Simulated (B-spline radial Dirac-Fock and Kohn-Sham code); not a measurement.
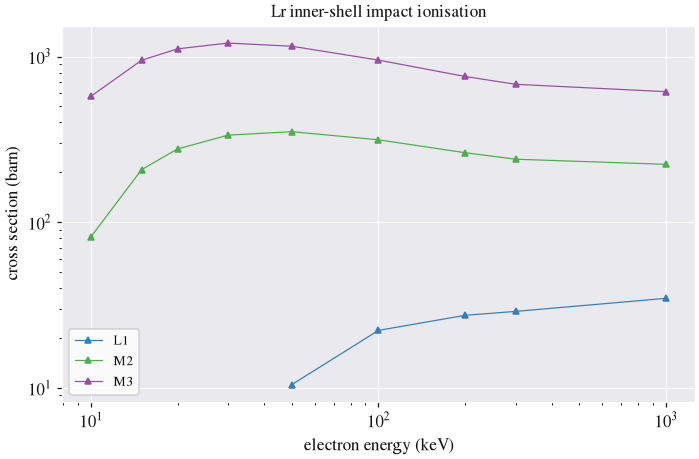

**Figure.** Inner-shell ionisation cross sections by electron impact. The figure is for neutral lawrencium. Method: the relativistic binary-encounter-Bethe model (direct ionisation alone) (computed with a B-spline radial code). The model is low by up to a factor of two for deep shells of heavy atoms.

L1 (bound by 30.34 keV) is largest at 1.0 MeV among the points computed, 34.7 b; M2 (bound by 7.571 keV) is largest at 50 keV among the points computed, 352 b; M3 (bound by 5.936 keV) is largest at 30 keV among the points computed, 1210 b.
